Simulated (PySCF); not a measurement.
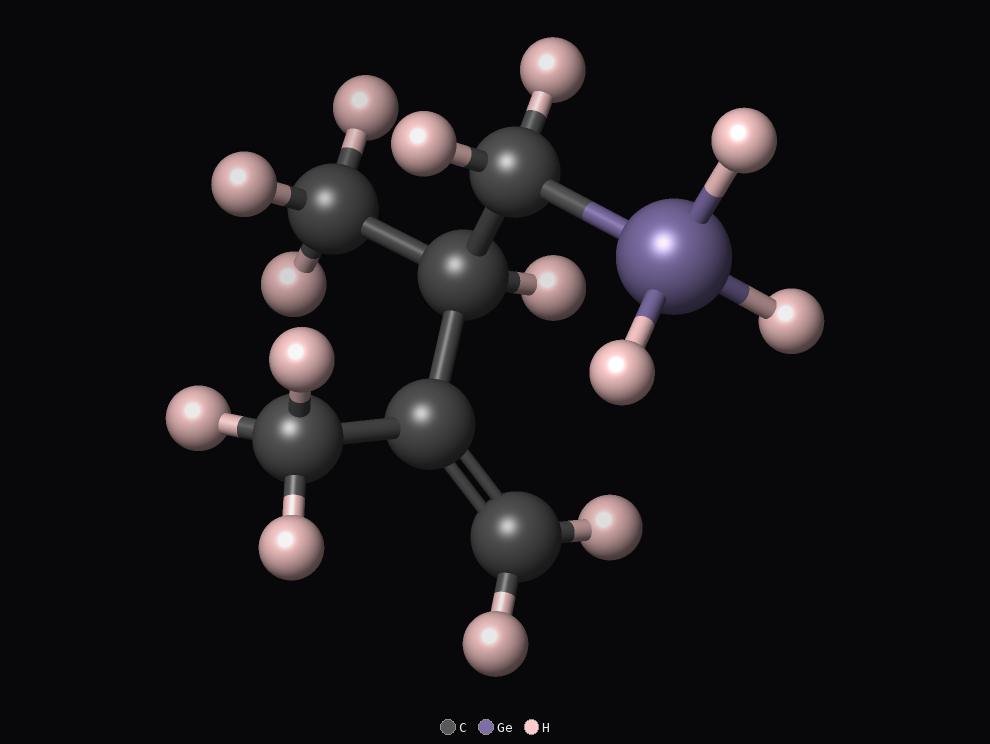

Ball-and-stick drawing of a structure. Double and triple bonds are drawn as two and three sticks.

The geometry was computed by an optimisation with GFN2-xTB. No frequency run is at hand to confirm it as a minimum.

Which formula does it have?

C₆H₁₄Ge, 21 atoms: 6 carbon, 14 hydrogen and 1 germanium.

Name some functional groups or characteristic bonds that it holds.

Among them: alkene.

The parts below concern this one geometry. Atoms keep their numbers from picture to picture.

**Shape**

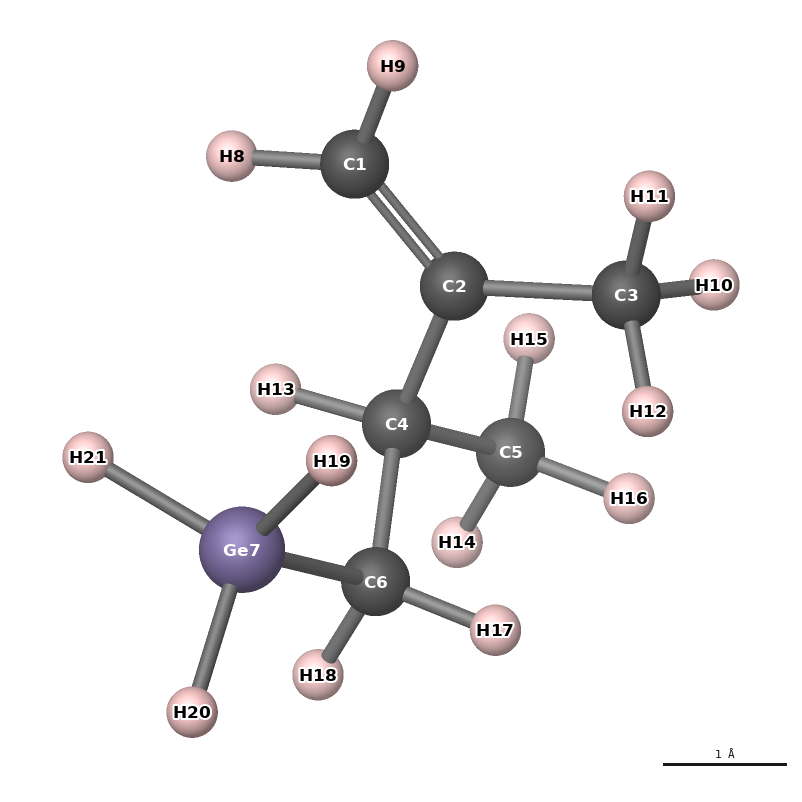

No frequency run is at hand to confirm it as a minimum.

Estimate the angles C2–C3–H10, C2–C3–H11, C2–C4–C5, C2–C4–H13, C4–C5–H14, C4–C5–H15, C4–C5–H16, C4–C6–H17, C5–C4–C6, C5–C4–H13, C6–Ge7–H20, Ge7–C6–H17.

```csv
angle,degrees
C2–C3–H10,110.5
C2–C3–H11,110.6
C2–C4–C5,112.5
C2–C4–H13,107.3
C4–C5–H14,110.0
C4–C5–H15,110.5
C4–C5–H16,111.0
C4–C6–H17,110.1
C5–C4–C6,110.6
C5–C4–H13,108.2
C6–Ge7–H20,110.3
Ge7–C6–H17,109.1
```

**NMR shielding**

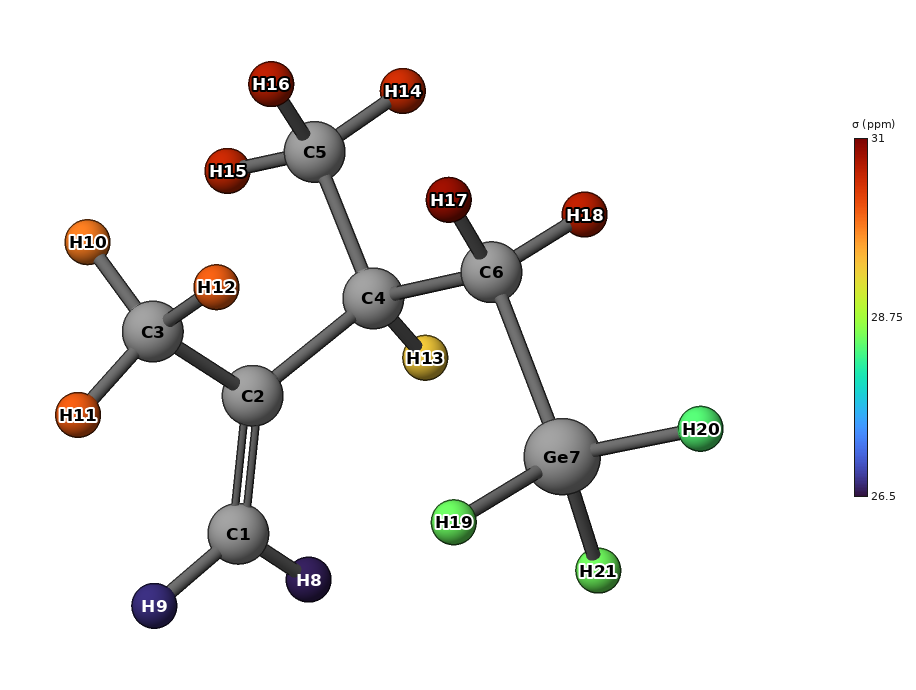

Atoms are coloured by their isotropic NMR shieldings (H only, the others grey). No frequency run is at hand to confirm it as a minimum. Level of theory: GIAO PBE0/pcSseg-1 NMR shielding, non-relativistic, gas phase (PySCF 2.14.0).

Which H atom is the most shielded (lowest chemical shift)?

H17 (30.79 ppm).

Which H atom is the least shielded (highest chemical shift)?

H8 (26.59 ppm).

How wide is the range of H shifts?

4.20 ppm.

Give the isotropic NMR shieldings of the H atoms atom by atom.

```tsv
atom	σ (ppm)
H8	26.59
H9	26.69
H10	29.89
H11	30.07
H12	30.06
H13	29.38
H14	30.45
H15	30.50
H16	30.60
H17	30.79
H18	30.59
H19	28.47
H20	28.37
H21	28.50
```

**Quadrupole coupling**

No frequency run is at hand to confirm it as a minimum. Electric field gradients from the ground-state density, PBE0/pcSseg-1 (PySCF 2.14.0), non-relativistic apart from any core potentials.

Give the largest field-gradient component, the quadrupole coupling constant and the asymmetry for 73Ge at Ge7 (Q = −196 mb), 2H at H8 (Q = 2.86 mb), 2H at H9 (Q = 2.86 mb).

```tsv
atom	V_zz (a.u.)	e²qQ/h (MHz)	η
Ge7	0.173	−7.96	0.54
H8	0.336	0.226	0.06
H9	0.337	0.227	0.06
```

**Electronic properties**

No frequency run is at hand to confirm it as a minimum. Method: PBE0/pcSseg-1, gas phase (PySCF 2.14.0).

Computed properties:

- dipole moment: 1.11 D
- HOMO energy (Kohn–Sham orbital): −7.20 eV
- LUMO energy (Kohn–Sham orbital): 0.49 eV
- HOMO–LUMO gap: 7.69 eV

The geometry is semi-empirical. Around Ge such bond lengths and angles can be off by a tenth of an ångström or more and by several degrees, and values that hang on the shape move with them.

Time and hardware: the PBE0/pcSseg-1 NMR shielding run behind this (21 atoms in its input) took 44 s (wall time) on one thread (processor not recorded).
